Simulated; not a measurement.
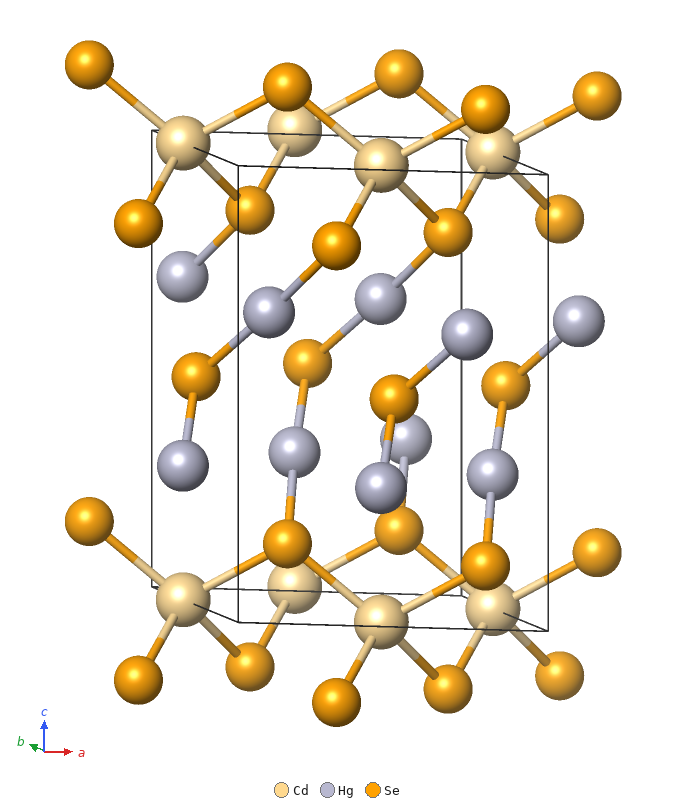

Drawn in the ball-and-stick manner and seen slightly off an axis. The parallelepiped is the conventional unit cell. Outside the box, the atoms bonded to those within are drawn.

CdHg₂Se₃, space group C2 (No. 5), a = 7.353 Å, b = 4.733 Å, c = 10.064 Å, α = 90.00°, β = 95.62°, γ = 90.00°. The cell started as a structure type filled with these elements by a generator (whether the compound takes this form wasn't checked). Earlier steps of the study, as a rule a relaxation of our own, may have changed the cell and positions, so they can lie some per cent off the listed ones. It went into a calculation with the program.

This one geometry was computed with an electronic-structure code (DFT, plane waves, PAW) at three levels of theory: r2SCAN, PBE and LDA.

### Which level gives the highest pressure at this volume, and what does that say about its equilibrium volume?

Highest: PBE (0.0 GPa), which points to the largest equilibrium volume. Lowest, with the smallest volume: LDA (-4.5 GPa). Levels within 0.5 GPa of each other can't be told apart.

### How does the band gap change with the level of theory?

LDA: a gap of 0.83 eV, indirect; PBE: a gap of 0.96 eV, indirect; r2SCAN: a gap of 1.24 eV, indirect.

### Collect the results in a table.

| level | cutoff (eV) | k-mesh of the run's cell | gap (eV) | pressure (GPa) |
| --- | --- | --- | --- | --- |
| r2SCAN | 500 | 8×8×4 | 1.24 | -1.7 |
| PBE | 420 | 8×8×4 | 0.96 | 0.0 |
| LDA | 420 | 8×8×4 | 0.83 | -4.5 |

Gaps are taken on the k-mesh, the band path or extra points of each run.

Wall-clock times with 6 atoms in the input: LDA single point, 62 s; PBE single point, 63 s; r2SCAN single point, 93 s. They ran on 4 threads of Intel Xeon 6975P-C (Granite Rapids). Launch command: `dft run input.yaml --threads 4 --pin off --max-ram 8192MiB --backend cpu --events-out ev --progress --plain --runs-dir out`. This isn't a like-for-like benchmark. The hosts were shared with other jobs. The program was a development build.
